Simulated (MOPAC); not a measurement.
**GaSiN2H5O (SMILES [NH2][Ga]1[NH][SiH2][O]1), step by step**

Aim: a geometry optimisation (singlet GaSiN2H5O, PM3), then the harmonic vibrations (singlet GaSiN2H5O, PM3), then the charge distribution (singlet GaSiN2H5O, PM3), then the energy (triplet GaSiN2H5O, PM3), then a structure relaxation (triplet GaSiN2H5O, PM3) of GaH5N2OSi. 

Program for the calculation: MOPAC 23.2.5.

4 further runs of the same task are left out: 1 that didn't finish, 3 set aside as unsound or not needed.

## Step 1: The molecule

GaSiN2H5O: 10 atoms, total charge 0, spin state singlet. As SMILES, `[NH2][Ga]1[NH][SiH2][O]1`. All atoms were displaced at random from a relaxed shape. The run starts from this shape.

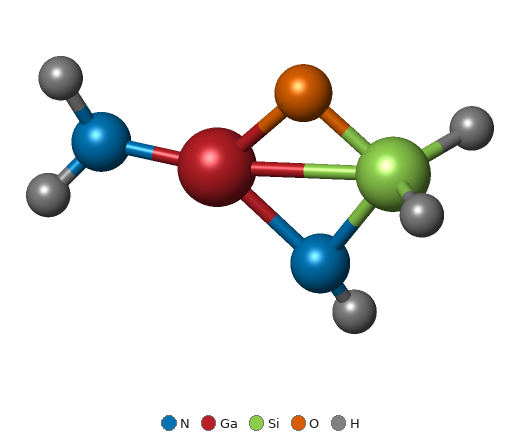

The structure, seen from a chosen angle (nitrogen blue, gallium red, silicon green, oxygen orange, hydrogen grey).

## Step 2: A geometry optimisation at PM3 (run 1)

Input file run.mop:

```
PM3 CYCLES=300 GNORM=0.01 EF GRADIENTS AUX(PRECISION=6) T=10M THREADS=1


N     -1.672077     0.985513    -1.433068
Ga    -0.521394     0.312412    -0.392304
N     -0.135476    -1.272517     0.606318
Si     1.477833    -0.415595     1.000665
O      1.117904     0.922517     0.124743
H     -1.572402     2.093614    -1.675652
H     -2.683782     0.820952    -1.347038
H     -0.193432    -2.230990     0.683137
H      1.643246    -0.149532     2.434079
H      2.600319    -1.049176     0.346233
```

On the command line:

```bash
$ mopac run.mop
```

run.out:

```text
MOPAC v23.2.5
PM3 CALCULATION RESULTS
[...]
 *  GNORM      - EXIT WHEN GRADIENT NORM DROPS BELOW 0.010
[...]
           Empirical Formula: H5 N2 O Ga Si  =    10 atoms
      MOLECULAR POINT GROUP   :   C1
[...]
 CYCLE:     1 TIME:   0.008 TIME LEFT: 10.00M  GRAD.:   283.874 HEAT: -36.49076
[...]
 CYCLE:    83 TIME:   0.000 TIME LEFT:  9.99M  GRAD.:     0.010 HEAT: -60.83477
[...]
     SCF FIELD WAS ACHIEVED
[...]
          FINAL HEAT OF FORMATION =        -60.83477 KCAL/MOL =    -254.53266 KJ/MOL
          COSMO AREA              =        130.04 SQUARE ANGSTROMS
          COSMO VOLUME            =        119.52 CUBIC ANGSTROMS
          GRADIENT NORM           =          0.00964          =       0.00305 PER ATOM
          IONIZATION POTENTIAL    =          8.966243 EV
          HOMO LUMO ENERGIES (EV) =         -8.966 -1.181
          NO. OF FILLED LEVELS    =         14
          MOLECULAR WEIGHT        =        146.8728         POINT GROUP:  C1
[...]
 DIPOLE           X         Y         Z       TOTAL
 POINT-CHG.    -1.249    -1.680     0.539     2.162
 HYBRID        -0.247     0.572    -0.593     0.860
 SUM           -1.497    -1.108    -0.054     1.863
[...]
 * JOB ENDED NORMALLY *
[...]
```

Wall time 0.34 s (1 thread of Arm Neoverse N1, shared host).

Steps, from the record of the run:

| step | energy from the first frame kept (eV) | largest force (eV/Å) |
| --- | --- | --- |
| 0 | 0.0000 | 7.2770 |
| 4 | -0.9147 | 1.5852 |
| 8 | -1.0038 | 0.8458 |
| 12 | -1.0381 | 0.1798 |
| 16 | -1.0458 | 0.0991 |
| 20 | -1.0518 | 0.0491 |
| 24 | -1.0537 | 0.0368 |
| 28 | -1.0548 | 0.0396 |
| 32 | -1.0553 | 0.0188 |
| 36 | -1.0555 | 0.0080 |
| 40 | -1.0556 | 0.0038 |
| 44 | -1.0556 | 0.0038 |
| 48 | -1.0556 | 0.0060 |
| 52 | -1.0556 | 0.0392 |
| 56 | -1.0557 | 0.0014 |
| 60 | -1.0557 | 0.0007 |
| 64 | -1.0557 | 0.0004 |
| 68 | -1.0557 | 0.0008 |
| 72 | -1.0557 | 0.0008 |
| 76 | -1.0557 | 0.0003 |
| 80 | -1.0557 | 0.0002 |
| 82 | -1.0557 | 0.0002 |

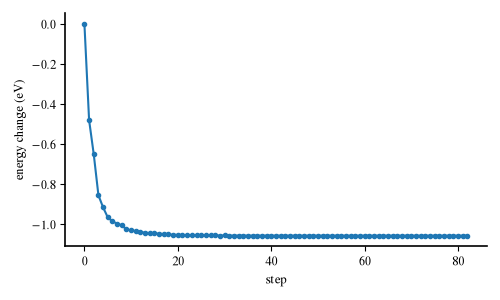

Energy along the run.

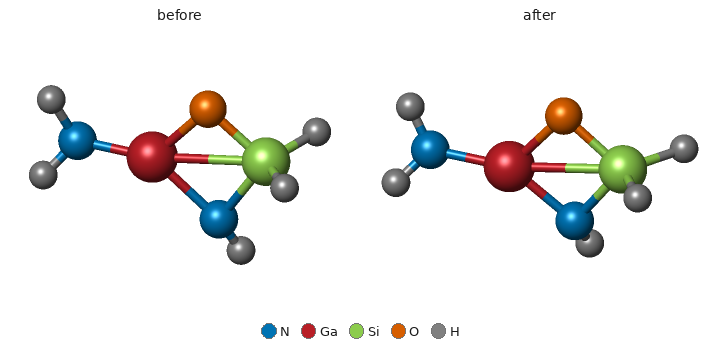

Before and after, at one scale.

After the run. Bond lengths: N1–Ga2 1.775 Å, Ga2–N3 1.785 Å, N3–Si4 1.790 Å, Ga2–O5 1.791 Å, Si4–O5 1.668 Å, N1–H6 0.998 Å, N1–H7 0.998 Å, N3–H8 0.992 Å, Si4–H9 1.505 Å, Si4–H10 1.504 Å. Some angles: N1–Ga2–N3 144.7°, N1–Ga2–O5 128.8°, N3–Ga2–O5 86.0°, Ga2–N3–Si4 90.1°, N3–Si4–O5 89.6°, Ga2–O5–Si4 94.0°, Ga2–N1–H6 122.4°, Ga2–N1–H7 123.4°, Ga2–N3–H8 127.6°, Si4–N3–H8 124.9°.

## Step 3: The harmonic vibrations at PM3 (run 2)

Input file run.mop:

```
pm3 force precise singlet thermo(100,1000,300) aux(precision=6) t=10m threads=1
GaH5N2OSi
[NH2][Ga]1[NH][SiH2][O]1
N     -1.742533 +1     1.020128 +1    -1.405100 +1
Ga    -0.524495 +1     0.293690 +1    -0.337136 +1
N     -0.068047 +1    -1.180619 +1     0.559856 +1
Si     1.488413 +1    -0.424101 +1     1.017667 +1
O      1.112217 +1     0.896367 +1     0.071074 +1
H     -1.562773 +1     1.843438 +1    -1.939225 +1
H     -2.725098 +1     0.941328 +1    -1.250788 +1
H     -0.177410 +1    -2.123392 +1     0.270717 +1
H      1.569227 +1    -0.119528 +1     2.489369 +1
H      2.693894 +1    -1.223786 +1     0.604821 +1
```

On the command line:

```bash
$ mopac run.mop
```

run.out:

```text
MOPAC v23.2.5
PM3 CALCULATION RESULTS
[...]
           Empirical Formula: H5 N2 O Ga Si  =    10 atoms
      MOLECULAR POINT GROUP   :   C1
[...]
 DIPOLE           X         Y         Z       TOTAL
 POINT-CHG.     0.154     2.097    -0.504     2.162
 HYBRID        -0.760    -0.369     0.160     0.860
 SUM           -0.606     1.728    -0.344     1.863
          GRADIENT NORM =   0.10124
[...]
          ZERO POINT ENERGY      38.160 KCAL/MOL
[...]
 FREQUENCY            39.75         N  1 -- Ga 2         +25.9% (708.2%)      0.0%
[...]
 FREQUENCY            77.68         N  1 -- Ga 2         +34.0% (842.8%)      0.1%
[...]
 FREQUENCY          1947.03         Si 4 -- H  9         +54.2% ( 73.3%)     98.2%
[...]
 FREQUENCY          3419.97         N  1 -- H  7         +50.0% ( 73.0%)     97.3%
[...]
 FREQUENCY          3484.29         N  3 -- H  8         +98.7% (100.0%)    100.0%
[...]
 FREQUENCY          3552.88         N  1 -- H  6         +50.1% ( 69.0%)     98.3%
[...]
           FORCE CONSTANT IN CARTESIAN COORDINATES (Millidynes/A)
    ATOM   CHEMICAL       X               Y               Z
   NUMBER   SYMBOL  FORCE CONSTANT  FORCE CONSTANT  FORCE CONSTANT
      1       N       10.812070        6.396851        2.875445
      2      Ga       13.877028        5.762236        0.444925
      3       N        5.876222        9.707314        2.081366
      4      Si        7.830522        4.743329        3.510086
      5       O        6.001040        5.945256        0.586233
      6       H        2.390616        4.612707        0.741281
      7       H        2.468781        2.851556        2.395100
      8       H        0.626137        5.158504        1.619284
      9       H        0.870633        0.312185        1.524281
     10       H        0.996804        0.250457        1.456881
[...]
 * JOB ENDED NORMALLY *
[...]
```

Wall time 0.58 s (1 thread of Arm Neoverse N1, shared host).

## Step 4: Energy and one-electron properties at PM3 (run 3)

Input file calc.mop:

```
PM3 PRTINT 1SCF BONDS BONDS THREADS=1 AUX(PRECISION=6)
PM3 properties
[NH2][Ga]1[NH][SiH2][O]1
N     -1.742533 +1     1.020128 +1    -1.405100 +1
Ga    -0.524495 +1     0.293690 +1    -0.337136 +1
N     -0.068047 +1    -1.180619 +1     0.559856 +1
Si     1.488413 +1    -0.424101 +1     1.017667 +1
O      1.112217 +1     0.896367 +1     0.071074 +1
H     -1.562773 +1     1.843438 +1    -1.939225 +1
H     -2.725098 +1     0.941328 +1    -1.250788 +1
H     -0.177410 +1    -2.123392 +1     0.270717 +1
H      1.569227 +1    -0.119528 +1     2.489369 +1
H      2.693894 +1    -1.223786 +1     0.604821 +1
```

On the command line:

```bash
$ mopac calc.mop
```

calc.out:

```text
MOPAC v23.2.5
PM3 CALCULATION RESULTS
[...]
           Empirical Formula: H5 N2 O Ga Si  =    10 atoms
      MOLECULAR POINT GROUP   :   C1
[...]
     SCF FIELD WAS ACHIEVED
[...]
          FINAL HEAT OF FORMATION =        -60.83478 KCAL/MOL =    -254.53273 KJ/MOL
          COSMO AREA              =        130.04 SQUARE ANGSTROMS
          COSMO VOLUME            =        119.52 CUBIC ANGSTROMS
          IONIZATION POTENTIAL    =          8.966243 EV
          HOMO LUMO ENERGIES (EV) =         -8.966 -1.182
          NO. OF FILLED LEVELS    =         14
          MOLECULAR WEIGHT        =        146.8728         POINT GROUP:  C1
[...]
              NET ATOMIC CHARGES AND DIPOLE CONTRIBUTIONS
  ATOM NO.   TYPE          CHARGE      No. of ELECS.   s-Pop       p-Pop
    1          N          -0.358882        5.3589     1.47359     3.88529
    2         Ga           0.897098        2.1029     1.20112     0.90178
    3          N          -0.453488        5.4535     1.54875     3.90473
    4         Si           0.690478        3.3095     0.93953     2.37000
    5          O          -0.681259        6.6813     1.81599     4.86527
    6          H           0.042427        0.9576     0.95757
    7          H           0.036990        0.9630     0.96301
    8          H           0.076507        0.9235     0.92349
    9          H          -0.122656        1.1227     1.12266
   10          H          -0.127216        1.1272     1.12722
 DIPOLE           X         Y         Z       TOTAL
 POINT-CHG.    -1.250    -1.680     0.538     2.162
 HYBRID        -0.247     0.572    -0.592     0.860
 SUM           -1.497    -1.108    -0.054     1.863
[...]
 * JOB ENDED NORMALLY *
[...]
```

Run time: 0.04 s. Hardware: 1 thread of Arm Neoverse N1, shared host.

Atomic charges (e):

| atom | program's own |
| --- | --- |
| N1 | -0.359 |
| Ga2 | +0.897 |
| N3 | -0.453 |
| Si4 | +0.690 |
| O5 | -0.681 |
| H6 | +0.042 |
| H7 | +0.037 |
| H8 | +0.077 |
| H9 | -0.123 |
| H10 | -0.127 |

## Step 5: The triplet: the energy at PM3 (run 4)

Input file gah5n2osi.mop:

```
PM3 OPEN(2,2) DISP TRIPLET 1SCF AUX(PRECISION=9) THREADS=1
GaH5N2OSi energy

N -1.742533 1 1.020128 1 -1.405100 1
Ga -0.524495 1 0.293690 1 -0.337136 1
N -0.068047 1 -1.180619 1 0.559856 1
Si 1.488413 1 -0.424101 1 1.017667 1
O 1.112217 1 0.896367 1 0.071074 1
H -1.562773 1 1.843438 1 -1.939225 1
H -2.725098 1 0.941328 1 -1.250788 1
H -0.177410 1 -2.123392 1 0.270717 1
H 1.569227 1 -0.119528 1 2.489369 1
H 2.693894 1 -1.223786 1 0.604821 1
```

On the command line:

```bash
$ mopac gah5n2osi.mop
```

gah5n2osi.out:

```text
MOPAC v23.2.5
PM3 CALCULATION RESULTS
[...]
           Empirical Formula: H5 N2 O Ga Si  =    10 atoms
      MOLECULAR POINT GROUP   :   C1
[...]
     SCF FIELD WAS ACHIEVED
[...]
                              SUM =        -11.90843 KCAL/MOL = FINAL HEAT OF FORMATION
          TOTAL ENERGY            =       -826.78504 EV
          ELECTRONIC ENERGY       =      -2504.89884 EV
          CORE-CORE REPULSION     =       1678.11380 EV
          COSMO AREA              =        130.04 SQUARE ANGSTROMS
          COSMO VOLUME            =        119.52 CUBIC ANGSTROMS
          NO. OF FILLED LEVELS    =         13
[...]
              NET ATOMIC CHARGES AND DIPOLE CONTRIBUTIONS
  ATOM NO.   TYPE          CHARGE      No. of ELECS.   s-Pop       p-Pop
    1          N           0.003290        4.9967     1.46572     3.53099
    2         Ga           0.010914        2.9891     0.98156     2.00752
    3          N          -0.131124        5.1311     1.52072     3.61041
    4         Si           0.647923        3.3521     1.02345     2.32863
    5          O          -0.546983        6.5470     1.80800     4.73898
    6          H           0.038508        0.9615     0.96149
    7          H           0.048200        0.9518     0.95180
    8          H           0.062466        0.9375     0.93753
    9          H          -0.067670        1.0677     1.06767
   10          H          -0.065523        1.0655     1.06552
 DIPOLE           X         Y         Z       TOTAL
 POINT-CHG.    -0.633    -2.554     1.021     2.823
 HYBRID        -0.026     0.275    -0.575     0.638
 SUM           -0.659    -2.279     0.446     2.414
[...]
 * JOB ENDED NORMALLY *
[...]
```

Run time: 0.06 s. Hardware: 1 thread of Arm Neoverse N1, shared host.

## Step 6: The triplet: a structure relaxation at PM3 (run 5)

Input file run.mop:

```
EF GNORM=0.01 OPEN(2,2) TRIPLET CYCLES=200 PM3 AUX(PRECISION=6) THREADS=1
PM3 optimise

N     -1.742533 1     1.020128 1    -1.405100 1
Ga    -0.524495 1     0.293690 1    -0.337136 1
N     -0.068047 1    -1.180619 1     0.559856 1
Si     1.488413 1    -0.424101 1     1.017667 1
O      1.112217 1     0.896367 1     0.071074 1
H     -1.562773 1     1.843438 1    -1.939225 1
H     -2.725098 1     0.941328 1    -1.250788 1
H     -0.177410 1    -2.123392 1     0.270717 1
H      1.569227 1    -0.119528 1     2.489369 1
H      2.693894 1    -1.223786 1     0.604821 1
```

On the command line:

```bash
$ mopac run.mop
```

run.out:

```text
MOPAC v23.2.5
PM3 CALCULATION RESULTS
[...]
 *  GNORM      - EXIT WHEN GRADIENT NORM DROPS BELOW 0.010
[...]
           Empirical Formula: H5 N2 O Ga Si  =    10 atoms
      MOLECULAR POINT GROUP   :   C1
[...]
 CYCLE:     1 TIME:   0.039 TIME LEFT:  2.00D  GRAD.:    36.647 HEAT: -11.90843
[...]
 CYCLE:   119 TIME:   0.016 TIME LEFT:  2.00D  GRAD.:     0.009 HEAT: -42.01399
[...]
     SCF FIELD WAS ACHIEVED
[...]
          FINAL HEAT OF FORMATION =        -42.01399 KCAL/MOL =    -175.78651 KJ/MOL
          COSMO AREA              =        134.30 SQUARE ANGSTROMS
          COSMO VOLUME            =        126.95 CUBIC ANGSTROMS
          GRADIENT NORM           =          0.00857          =       0.00271 PER ATOM
          NO. OF FILLED LEVELS    =         13
          AND NO. OF OPEN LEVELS  =          2
          MOLECULAR WEIGHT        =        146.8728         POINT GROUP:  C1
[...]
              NET ATOMIC CHARGES AND DIPOLE CONTRIBUTIONS
  ATOM NO.   TYPE          CHARGE      No. of ELECS.   s-Pop       p-Pop
    1          N          -0.326709        5.3267     1.55564     3.77106
    2         Ga           0.687486        2.3125     1.57292     0.73960
    3          N          -0.262024        5.2620     1.60663     3.65539
    4         Si           0.715846        3.2842     0.95446     2.32969
    5          O          -0.739043        6.7390     1.81487     4.92418
    6          H           0.037272        0.9627     0.96273
    7          H           0.038039        0.9620     0.96196
    8          H           0.068578        0.9314     0.93142
    9          H          -0.108200        1.1082     1.10820
   10          H          -0.111246        1.1112     1.11125
 DIPOLE           X         Y         Z       TOTAL
 POINT-CHG.    -0.526    -2.544    -0.857     2.736
[...]
 * JOB ENDED NORMALLY *
[...]
```

It took 3.6 s on 1 thread of Arm Neoverse N1, shared host.

Steps, from the record of the run:

| step | energy from the first frame kept (eV) | largest force (eV/Å) |
| --- | --- | --- |
| 0 | 0.0000 | 0.8835 |
| 5 | -0.1873 | 1.2574 |
| 10 | -0.3809 | 2.5401 |
| 15 | -0.7043 | 1.0860 |
| 20 | -0.9189 | 0.3347 |
| 25 | -0.9857 | 0.4473 |
| 30 | -1.0130 | 0.1479 |
| 35 | -1.0404 | 0.3588 |
| 40 | -1.1304 | 0.4790 |
| 45 | -1.2480 | 0.6964 |
| 50 | -1.2740 | 0.1104 |
| 55 | -1.2806 | 0.0774 |
| 60 | -1.2914 | 0.1975 |
| 65 | -1.3003 | 0.0932 |
| 70 | -1.3019 | 0.0389 |
| 75 | -1.3039 | 0.0397 |
| 80 | -1.3043 | 0.0314 |
| 85 | -1.3053 | 0.0293 |
| 90 | -1.3055 | 0.0090 |
| 95 | -1.3055 | 0.0015 |
| 100 | -1.3055 | 0.0007 |
| 105 | -1.3055 | 0.0004 |
| 110 | -1.3055 | 0.0012 |
| 115 | -1.3055 | 0.0004 |
| 118 | -1.3055 | 0.0002 |

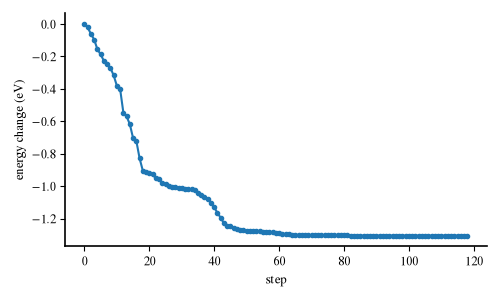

Energy along the run.

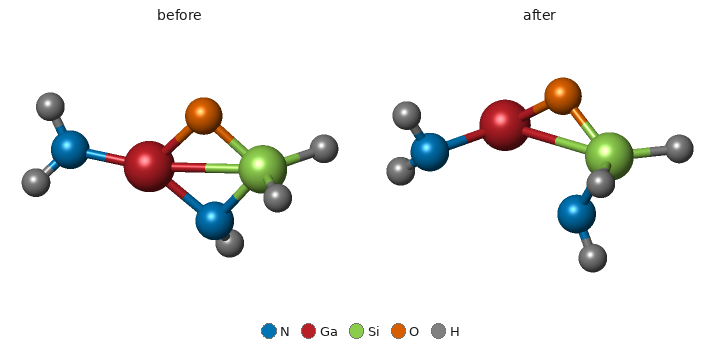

Before and after, at one scale.

After the run. Bond lengths: N1–Ga2 1.821 Å, N3–Si4 1.808 Å, Ga2–O5 1.800 Å, Si4–O5 1.644 Å, N1–H6 1.003 Å, N1–H7 1.001 Å, N3–H8 0.984 Å, Si4–H9 1.503 Å, Si4–H10 1.503 Å. Some angles: N1–Ga2–O5 115.2°, N3–Si4–O5 97.3°, Ga2–O5–Si4 107.5°, Ga2–N1–H6 110.8°, Ga2–N1–H7 112.2°, N3–Si4–H9 107.0°, N3–Si4–H10 107.9°, O5–Si4–H9 116.6°, O5–Si4–H10 116.2°, Si4–N3–H8 122.4°.

## Step 7: Summary of results

| quantity | value |
| --- | --- |
| run 1, PM3: dipole moment | 1.86 D |
| run 1, PM3: HOMO energy | -8.97 eV |
| run 1, PM3: LUMO energy | -1.18 eV |
| run 1, PM3: HOMO–LUMO gap | 7.78 eV |
| run 1, PM3: heat of formation | -60.8 kcal/mol |
| run 2, PM3: lowest harmonic wavenumber | 40 cm⁻¹ |
| run 2, PM3: highest harmonic wavenumber | 3553 cm⁻¹ |
| run 2, PM3: zero-point energy | 159.7 kJ/mol |
| triplet, run 4: total energy | -30.38379 Eh |
| triplet, run 4: dipole moment | 2.41 D |
| triplet, run 4: heat of formation | -11.9 kcal/mol |
| triplet, run 5: dipole moment | 2.28 D |
| triplet, run 5: heat of formation | -42.0 kcal/mol |
| vertical energy of the triplet above the singlet | 2.122 eV |
| adiabatic energy of the triplet above the singlet (no zero-point term) | 0.816 eV |

What this shows: At this shape the triplet lies 2.12 eV (49 kcal/mol) above the singlet. The adiabatic energy of the triplet above the singlet (no zero-point term) is 0.82 eV (18.8 kcal/mol). The second species lost a bond as it relaxed, so this leads to another structure. The optimisation (run 1, PM3) took 82 steps and changed the energy by -1.056 eV. All 24 modes (run 2, PM3) are real, so the shape is a minimum at this level. The optimisation (triplet, run 5) took 118 steps and changed the energy by -1.306 eV.
